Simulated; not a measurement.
**Alloy of AlN and ScN (9 of 48 Al sites exchanged), 96 atoms**

Aim: relax the alloy cell and compare the gap by PBEsol.

All numbers are computed with an electronic-structure code (PAW, plane waves).

## (1) The system as built

96 atoms (39 Al, 9 Sc, 48 N); a = 9.671 Å, b = 11.167 Å, c = 9.766 Å, α = 90.00°, β = 90.00°, γ = 90.00°. All atoms were shaken off their sites by about 0.02 Å along each axis.

Steps to follow: (2) PBEsol cell relaxation at the single k point (¼, ¼, ¼), on 1 × NVIDIA H100 80GB HBM3 with 2 threads of AMD EPYC 7R13.

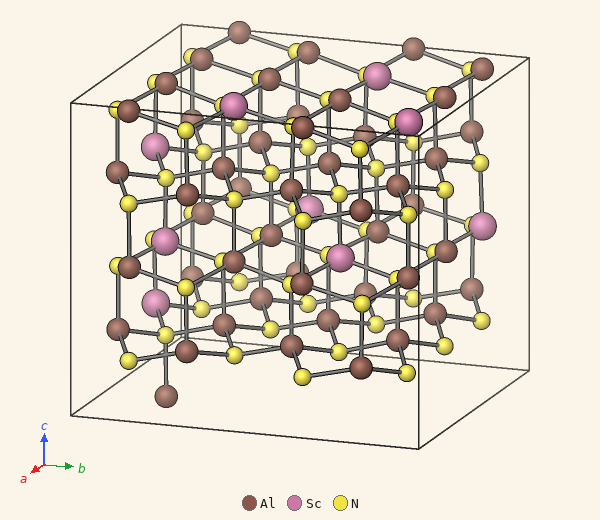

The starting cell, seen slightly off an axis (aluminium brown, scandium pink, nitrogen yellow). Atoms on faces are repeated.

## (2) Relaxing cell and atoms with PBEsol

in.yaml reads:

```yaml
crystal:
  lattice:
    - [9.670779, 0.000000, 0.000000]
    - [0.000000, 11.166853, 0.000000]
    - [0.000000, 0.000000, 9.765542]
  atoms:
    - { symbol: Al, position: [0.163829, 0.083529, 0.241821] }
    - { symbol: Al, position: [0.167634, 0.084745, 0.742426] }
    - { symbol: Al, position: [0.999677, 0.333476, 0.240962] }
    - { symbol: Al, position: [0.002152, 0.336523, 0.742611] }
    - { symbol: Al, position: [0.332479, 0.335485, 0.242183] }
    - { symbol: Al, position: [0.334929, 0.333173, 0.742926] }
    - { symbol: Al, position: [0.168729, 0.582669, 0.242950] }
    - { symbol: Al, position: [0.165690, 0.580079, 0.744742] }
    - { symbol: Al, position: [0.999334, 0.834693, 0.241977] }
    - { symbol: Al, position: [0.996072, 0.833332, 0.744385] }
    - { symbol: Al, position: [0.834148, 0.083416, 0.243391] }
    - { symbol: Al, position: [0.830026, 0.080318, 0.744071] }
    - { symbol: Al, position: [0.666374, 0.335294, 0.241802] }
    - { symbol: Al, position: [0.669138, 0.333814, 0.743962] }
    - { symbol: Al, position: [0.502841, 0.582123, 0.242438] }
    - { symbol: Al, position: [0.500719, 0.584852, 0.743630] }
    - { symbol: Al, position: [0.332536, 0.835314, 0.247166] }
    - { symbol: Al, position: [0.329947, 0.837645, 0.742763] }
    - { symbol: Al, position: [0.832836, 0.582185, 0.242932] }
    - { symbol: Al, position: [0.831931, 0.581009, 0.741037] }
    - { symbol: Al, position: [0.666747, 0.834471, 0.246749] }
    - { symbol: Al, position: [0.665538, 0.834598, 0.740428] }
    - { symbol: Al, position: [0.998124, 0.168230, 0.492307] }
    - { symbol: Al, position: [0.000634, 0.166869, 0.991956] }
    - { symbol: Al, position: [0.330847, 0.167041, 0.496800] }
    - { symbol: Al, position: [0.331540, 0.164030, 0.989137] }
    - { symbol: Al, position: [0.163589, 0.417450, 0.995435] }
    - { symbol: Al, position: [0.001524, 0.665296, 0.493056] }
    - { symbol: Al, position: [0.002793, 0.668251, 0.993164] }
    - { symbol: Al, position: [0.667014, 0.168755, 0.996574] }
    - { symbol: Al, position: [0.497080, 0.416865, 0.495317] }
    - { symbol: Al, position: [0.503051, 0.413433, 0.994706] }
    - { symbol: Al, position: [0.332258, 0.670232, 0.492375] }
    - { symbol: Al, position: [0.161116, 0.916257, 0.995334] }
    - { symbol: Al, position: [0.836287, 0.417248, 0.495542] }
    - { symbol: Al, position: [0.664183, 0.667138, 0.995637] }
    - { symbol: Al, position: [0.496567, 0.918846, 0.496838] }
    - { symbol: Al, position: [0.499244, 0.915932, 0.989450] }
    - { symbol: Al, position: [0.832183, 0.917188, 0.496746] }
    - { symbol: Sc, position: [0.500894, 0.085897, 0.243339] }
    - { symbol: Sc, position: [0.499484, 0.083389, 0.742938] }
    - { symbol: Sc, position: [0.165781, 0.421000, 0.494581] }
    - { symbol: Sc, position: [0.669105, 0.166109, 0.492051] }
    - { symbol: Sc, position: [0.337004, 0.670380, 0.990355] }
    - { symbol: Sc, position: [0.163909, 0.917781, 0.493767] }
    - { symbol: Sc, position: [0.833702, 0.415524, 0.991904] }
    - { symbol: Sc, position: [0.662926, 0.668233, 0.491012] }
    - { symbol: Sc, position: [0.834798, 0.919249, 0.995032] }
    - { symbol: N, position: [0.001310, 0.167162, 0.194030] }
    - { symbol: N, position: [0.001433, 0.167227, 0.696265] }
    - { symbol: N, position: [0.337014, 0.164870, 0.192283] }
    - { symbol: N, position: [0.333834, 0.169743, 0.692498] }
    - { symbol: N, position: [0.164470, 0.415971, 0.192471] }
    - { symbol: N, position: [0.169548, 0.417205, 0.695439] }
    - { symbol: N, position: [0.999891, 0.666460, 0.194955] }
    - { symbol: N, position: [0.002188, 0.668653, 0.694820] }
    - { symbol: N, position: [0.671806, 0.168096, 0.193374] }
    - { symbol: N, position: [0.666793, 0.167515, 0.694068] }
    - { symbol: N, position: [0.503099, 0.416374, 0.195898] }
    - { symbol: N, position: [0.501978, 0.417225, 0.694059] }
    - { symbol: N, position: [0.333544, 0.665773, 0.195981] }
    - { symbol: N, position: [0.332161, 0.665523, 0.694139] }
    - { symbol: N, position: [0.166642, 0.915954, 0.191742] }
    - { symbol: N, position: [0.167673, 0.912264, 0.696137] }
    - { symbol: N, position: [0.830713, 0.416937, 0.195516] }
    - { symbol: N, position: [0.833578, 0.416742, 0.693705] }
    - { symbol: N, position: [0.668105, 0.665217, 0.191413] }
    - { symbol: N, position: [0.668704, 0.665797, 0.696604] }
    - { symbol: N, position: [0.500536, 0.915730, 0.194743] }
    - { symbol: N, position: [0.499224, 0.916728, 0.694137] }
    - { symbol: N, position: [0.832491, 0.913110, 0.192012] }
    - { symbol: N, position: [0.833063, 0.917353, 0.698470] }
    - { symbol: N, position: [0.163167, 0.083621, 0.445173] }
    - { symbol: N, position: [0.167920, 0.084507, 0.946667] }
    - { symbol: N, position: [0.998197, 0.330432, 0.444735] }
    - { symbol: N, position: [0.001416, 0.331785, 0.947357] }
    - { symbol: N, position: [0.500311, 0.080607, 0.446691] }
    - { symbol: N, position: [0.499990, 0.086459, 0.947893] }
    - { symbol: N, position: [0.332991, 0.331584, 0.442282] }
    - { symbol: N, position: [0.334077, 0.333480, 0.944460] }
    - { symbol: N, position: [0.163446, 0.586017, 0.444385] }
    - { symbol: N, position: [0.167530, 0.586121, 0.941777] }
    - { symbol: N, position: [0.996410, 0.836894, 0.446541] }
    - { symbol: N, position: [0.000747, 0.831460, 0.941683] }
    - { symbol: N, position: [0.832508, 0.083203, 0.445948] }
    - { symbol: N, position: [0.832936, 0.081333, 0.944959] }
    - { symbol: N, position: [0.666385, 0.331426, 0.445045] }
    - { symbol: N, position: [0.667942, 0.332791, 0.943330] }
    - { symbol: N, position: [0.497865, 0.581882, 0.449580] }
    - { symbol: N, position: [0.499677, 0.581890, 0.945418] }
    - { symbol: N, position: [0.332823, 0.835600, 0.443395] }
    - { symbol: N, position: [0.335070, 0.834013, 0.944624] }
    - { symbol: N, position: [0.836706, 0.581182, 0.441302] }
    - { symbol: N, position: [0.830383, 0.586170, 0.945452] }
    - { symbol: N, position: [0.664731, 0.832800, 0.441229] }
    - { symbol: N, position: [0.665012, 0.831136, 0.943006] }
  symmetry: { detect: false }
kpoints:
  mp_grid: { grid: [1, 1, 1], shift: [0.25, 0.25, 0.25] }
hamiltonian:
  xc: pbesol
scf:
  occupations: { method: fermi_dirac, width: 0.01 }
relax:
  f_tol: 0.03
  max_steps: 80
  escape_saddle: false
  adjacent_minimum: "off"
  cell: { fix: [alpha, beta, gamma] }
output:
  forces: true
  eigenvalues: true
  populations: true
```

Run with:

```sh
dft run in.yaml --threads 2 --pin off --max-ram 20900MiB --runs-dir r --events-out ev --progress --plain --backend cuda --devices 0, --max-vram 18GiB
```

The program printed:

```text
Pseudopotentials: kind: paw
Functional definition: PBEsol
  exchange = pbesol_x
  correlation = pbesol_c
Crystal: 96 atoms, lattice volume = 1054.602 Å³
Basis set: ecut = 420 eV, 20661 PW (Γ), exchange–correlation on 144×150×144 points (8 copies of the dense FFT grid, shifted against one another)
Bands: 324, of which v1, the nominal top of the filled ones, is band 228 counted from 1 (227 counted from 0)
Symmetry: 1 space group operations
k-points: 1
Non-local potential: Al, projectors of the file, l = 0: 2, l = 1: 2, l = 2: 1
Non-local potential: Sc, projectors of the file, l = 0: 3, l = 1: 2, l = 2: 3, l = 3: 1
Non-local potential: N, projectors of the file, l = 0: 2, l = 1: 2, l = 2: 1
PAW form: soft (Blöchl's): semilocal exchange-correlation on the pseudo side does not see the compensation charge
PAW frozen core: Al, regenerated for the run's functional, and the local potential with it (the file was generated under x = pbe(κ = 0.804, μ = 0.2195149727645171), c = pbe(β = 0.06672455060314922))
PAW frozen core: Sc, regenerated for the run's functional, and the local potential with it (the file was generated under x = pbe(κ = 0.804, μ = 0.2195149727645171), c = pbe(β = 0.06672455060314922))
PAW frozen core: N, regenerated for the run's functional, and the local potential with it (the file was generated under x = pbe(κ = 0.804, μ = 0.2195149727645171), c = pbe(β = 0.06672455060314922))
PAW one-centre angular grid: Al, 110 points (default); XC on 64 Gauss nodes
PAW one-centre angular grid: Sc, 590 points (default); XC on 64 Gauss nodes
PAW one-centre angular grid: N, 110 points (default); XC on 64 Gauss nodes
Initial density: superposition of atomic densities (neutral atoms: chi_scale 0, normalization atom), corrected by the library's trained network
Initial wavefunctions: pseudopotential atomic-orbital guess
Functional: x = pbesol(κ = 0.804, μ = 0.12345679012345678), c = pbesol(β = 0.046)
SCF iter   1: F=—  HF=-57760.725581 eV  |F-HF|=—  |Δ(HF+E_count)|=         —  Δρ=1.05e-2  dr2=1.22e0  ethr=1.77e-3  ⟨swp⟩=6.0  Hψ=1336  notcnv=0  defer=65
preconditioner: auto → Resta (q_TF=auto, 2.372 Å⁻¹)  ε∞=4.8  [insulator: Δε(μ)=4.319 eV  Ē_g=11.530 eV  σ=0.010 eV  W_gap=1.00  n_scr=244 (ndim 8)  ℏωp=22.4 eV  f_vac=0.000  D(μ)=0.00/eV (n_scr^D=0)  ε∞_Penn≈4.8]
SCF iter   2: F=—  HF=-57760.377508 eV  |F-HF|=—  |Δ(HF+E_count)|=   3.48e-1  Δρ=2.21e-3  dr2=4.97e-2  ethr=2.67e-4  ⟨swp⟩=2.0  Hψ=499  notcnv=0  defer=92
[... 5 lines of SCF cycles left out ...]
SCF iter   8: F=—  HF=-57760.369519 eV  |F-HF|=—  |Δ(HF+E_count)|=   4.61e-8  Δρ=5.05e-6  dr2=2.53e-7  ethr=2.66e-10  ⟨swp⟩=2.0  Hψ=424  notcnv=0  defer=92
SCF iter   9: F=-57760.369519 eV  HF=-57760.369519 eV  |F-HF|=1.65e-9  |Δ(HF+E_count)|=   1.47e-8  Δρ=8.53e-7  dr2=7.70e-9  ethr=2.19e-11  ⟨swp⟩=13.0  Hψ=1676  notcnv=0
SCF 1 converged in 9 iterations: F = -57760.369519 eV  dr2 = 7.70e-9
relax step   1: F+E_penalty+E_count = -57760.36951931 eV  Δ(F+E_penalty+E_count) = +0.000e0 eV  max|allowed force component| = 4.356e0 eV/Å  Δτ_max = 0.0000 Å  P = +3.067 GPa  Ω = 1054.602 Å³  fix = [alpha, beta, gamma]  reactions: alpha +0.503, beta -0.114, gamma +0.556 GPa/rad  (9 SCF iters, dr2 threshold 1.00e-7 eV, accepted)
[... 14 lines left out ...]
relax step   2: F+E_penalty+E_count = -57766.95707401 eV  Δ(F+E_penalty+E_count) = -6.588e0 eV  max|allowed force component| = 1.681e0 eV/Å  Δτ_max = 0.1197 Å  P = -0.703 GPa  Ω = 1066.909 Å³  energy of the carried Pulay correction = -3.642e-2 eV  fix = [alpha, beta, gamma]  reactions: alpha +0.215, beta -0.106, gamma +0.245 GPa/rad  (7 SCF iters, dr2 threshold 9.60e-6 eV, accepted)
[... 8 lines left out ...]
relax step   4: F+E_penalty+E_count = -57768.96093171 eV  Δ(F+E_penalty+E_count) = -2.413e-2 eV  max|allowed force component| = 5.741e-2 eV/Å  Δτ_max = 0.0234 Å  P = +0.033 GPa  Ω = 1059.735 Å³  energy of the carried Pulay correction = -1.524e-2 eV  fix = [alpha, beta, gamma]  reactions: alpha +0.001, beta -0.008, gamma +0.046 GPa/rad  (6 SCF iters, dr2 threshold 1.62e-6 eV, accepted)
[... 6 lines left out ...]
relax step   6: F+E_penalty+E_count = -57768.98633380 eV  Δ(F+E_penalty+E_count) = -2.481e-2 eV  max|allowed force component| = 4.913e-3 eV/Å  Δτ_max = 0.0000 Å  P = +0.038 GPa  Ω = 1059.860 Å³  fix = [alpha, beta, gamma]  reactions: alpha +0.001, beta -0.002, gamma +0.039 GPa/rad  stress off target by 1.47e-1 GPa on what of the cell is left free  SCF on the basis re-selected at this cell (its ene [...]
[... 23 lines left out ...]
relax step   8: F+E_penalty+E_count = -57768.98705055 eV  Δ(F+E_penalty+E_count) = -1.415e-3 eV  max|allowed force component| = 3.585e-3 eV/Å  Δτ_max = 0.0000 Å  P = -0.004 GPa  Ω = 1060.242 Å³  fix = [alpha, beta, gamma]  reactions: alpha +0.001, beta -0.002, gamma +0.039 GPa/rad  stress off target by 1.09e-2 GPa on what of the cell is left free  SCF on the basis re-selected at this cell (its ene [...]
SCF converged after 8 iterations
Free energy (F): -57768.987051 eV
Harris-Foulkes:  -57768.987051 eV  (|F-HF|=1.46e-11)
Internal energy: -57768.987051 eV  (E = F + TS)
E sigma→0 (E₀):  -57768.987051 eV
Fermi energy:    9.305786 eV
--- Per-component energies (eV) ---
  E_band       = -724.741500
  E_kinetic    = 9738.522213
  E_local      = -19519.023808  (includes V_loc(G=0)·N_el)
  E_nonlocal   = 3313.500147
  E_hartree    = 6953.945616
  E_xc         = -5407.989064
  E_vxc        = -6053.058773  (∫ρ·V_xc dr)
  E_paw        = -32013.831462  (= ΣΔE_a)
  E_vpaw       = -2112.577144  (= ΣTr[D̂ρ^β])
  E_aug_tail   = 0.004628  (compensation charges beyond the density's cutoff)
  E_ewald      = -20837.371711
  E_core_change = 3.256391  (= ΣΔE_core)
  E_smearing   = -0.000000  (= −TS)
  E_closure    = 0.000000  (closes the sum)
  Σ components = -57768.987051   (vs F -57768.987051, Δ=0.00e0)
--- Forces (eV/Å), atoms counted from 1 ---
  atom   1  Al     0.00051653     0.00096440     0.00022459
  atom   2  Al    -0.00024405    -0.00036508    -0.00057784
[... 4 atoms left out ...]
  atom   7  Al    -0.00034937     0.00176559    -0.00016670
[... 12 atoms left out ...]
  atom  20  Al     0.00015653     0.00167523     0.00113590
[... 3 atoms left out ...]
  atom  24  Al    -0.00019930    -0.00034479    -0.00198819
[... 4 atoms left out ...]
  atom  29  Al    -0.00013748     0.00010780    -0.00213260
[... 11 atoms left out ...]
  atom  41  Sc    -0.00016965    -0.00074931     0.00278737
[... 1 atom left out ...]
  atom  43  Sc    -0.00004464     0.00056413    -0.00213438
[... 13 atoms left out ...]
  atom  57  N      0.00044174     0.00010703    -0.00358337
[... 13 atoms left out ...]
  atom  71  N     -0.00008445    -0.00016394     0.00181111
[... 25 atoms left out ...]
  max |Σ_I F_I| component: 1.84e-4 eV/Å
--- Stress (GPa, compression-positive) ---
       -0.010489      -0.038734       0.002209
       -0.038733      -0.010857      -0.001232
        0.002209      -0.001236       0.009482
  P = ⅓ Tr σ = -0.0040 GPa (-0.040 kbar)
--- Band table (eV) ---
[... 1 line left out ...]
--- Relaxed structure (6 steps of the walk, 6 accepted, 2 SCFs on fresh bases) ---
  F+E_penalty+E_count = -57768.98705055 eV   max|allowed force component| = 3.585e-3 eV/Å   (the final SCF, on the basis selected at the relaxed cell)
  cell:  # Å, volume = 1060.2421 Å³
    - [9.612952929062969, 1.8881791160484148e-144, 2.897355151486442e-145]
    - [2.1802813017009892e-144, 11.101556705928996, 4.0908385656292015e-144]
    - [2.9257460459759458e-145, 3.577485602064586e-144, 9.93491983809375]
  atoms:
    - { symbol: Al, position: [0.1627900626529513, 0.08960357898634785, 0.24658281910391902] }
    - { symbol: Al, position: [0.16334792104824877, 0.08402446986310873, 0.7494590913701477] }
[... 94 atoms left out ...]
--- Löwdin populations: 96 sites ---
  site symbol       q [e]
     0     Al      1.9656
     1     Al      1.9626
[... 94 atoms left out ...]
  spilling = 0.006850 (of n_electrons = 456.000000)
```

Wall time 35 s (1 × NVIDIA H100 80GB HBM3 with 2 threads of AMD EPYC 7R13, shared host); peak host memory 1.3 GiB.

The walk (solves on a freshly chosen basis count as rows, and their energies jump a little):

| accepted step | energy change (eV) | largest force component (eV/Å) | SCF cycles | pressure (GPa) |
| --- | --- | --- | --- | --- |
| 1 | 0.000 | 4.356 | 9 | 3.07 |
| 2 | -6.588 | 1.681 | 7 | -0.70 |
| 3 | -8.567 | 0.161 | 6 | -0.07 |
| 4 | -8.591 | 0.057 | 6 | 0.03 |
| 5 | -8.592 | 0.005 | 6 | 0.00 |
| 6 | -8.617 | 0.005 | 6 | 0.04 |
| 7 | -8.616 | 0.004 | 6 | 0.00 |
| 8 | -8.618 | 0.004 | 8 | 0.00 |

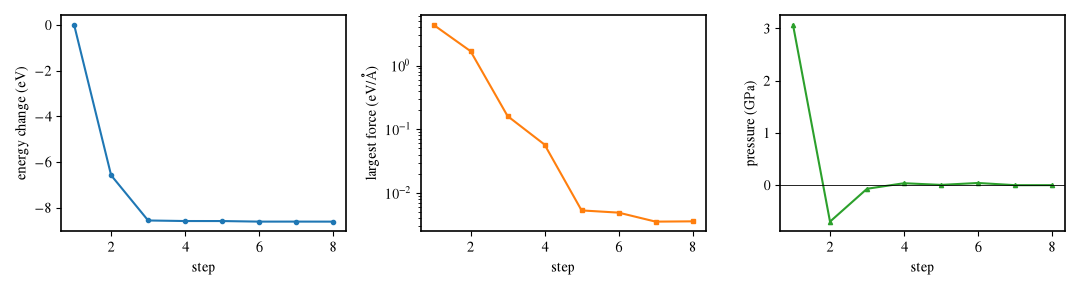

Energy, largest force component and pressure along the relaxation.

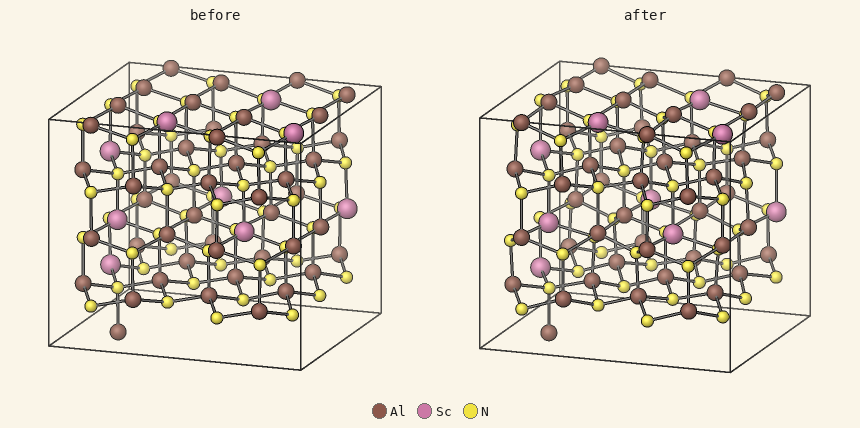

The cell before and after the relaxation.

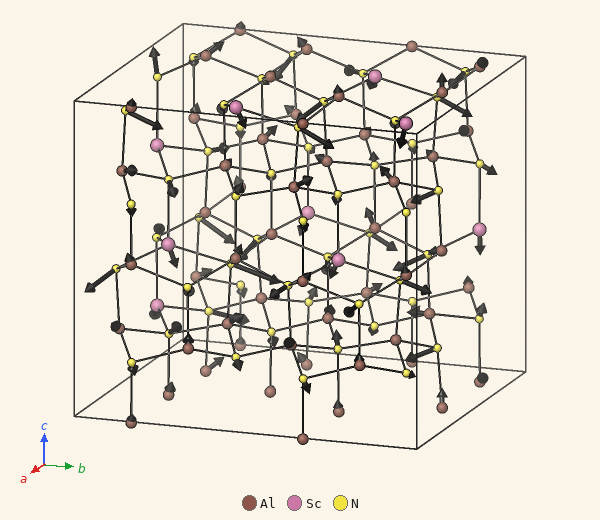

The relaxed cell; black arrows show the larger shifts of the atoms, drawn 7 times longer.

|  | before | after | change |
| --- | --- | --- | --- |
| a (Å) | 9.671 | 9.613 | -0.60 % |
| b (Å) | 11.167 | 11.102 | -0.58 % |
| c (Å) | 9.766 | 9.935 | +1.73 % |
| volume (Å³/atom) | 10.985 | 11.044 | +0.53 % |

Bonds in the relaxed cell, counted within a distance cut:

| pair | count | mean (Å) | spread (Å) | least | most |
| --- | --- | --- | --- | --- | --- |
| Al–N | 156 | 1.904 | 0.029 | 1.858 | 1.981 |
| N–Sc | 36 | 2.070 | 0.019 | 2.053 | 2.157 |

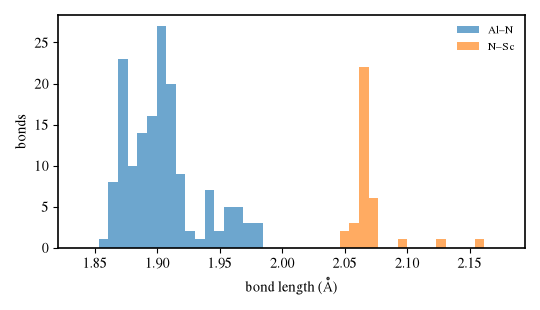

Spread of the bond lengths.

Top filled level 7.356 eV, lowest empty level 11.256 eV: 3.90 eV apart at the single k point (¼, ¼, ¼).

## (3) Summary of results

| level | time | top filled to lowest empty (eV) |
| --- | --- | --- |
| PBEsol, relaxation | 35 s (GPU) | 3.90 |

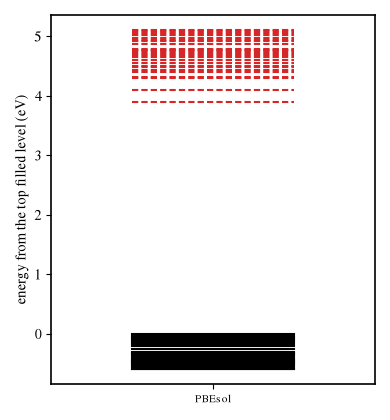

Levels near the gap by PBEsol: filled black, empty red and dashed.

```
     quantity                                                                       value
   relaxation                                            8 recorded steps, 8.62 eV gained
largest shift                                                                0.24 Å (N87)
 relaxed cell  a = 9.613 Å, b = 11.102 Å, c = 9.935 Å, α = 90.00°, β = 90.00°, γ = 90.00°
   mean bonds                                                    Al–N 1.904, N–Sc 2.070 Å
```

**Reading.** Relaxation gains 8.62 eV, with shifts up to 0.24 Å (N87), while the volume changes by +0.5 %. The mean lengths of the listed bonds run from Al–N 1.90 Å to N–Sc 2.07 Å. With one k point the spacing samples only the states that fold onto it, so it can exceed the gap over the zone.
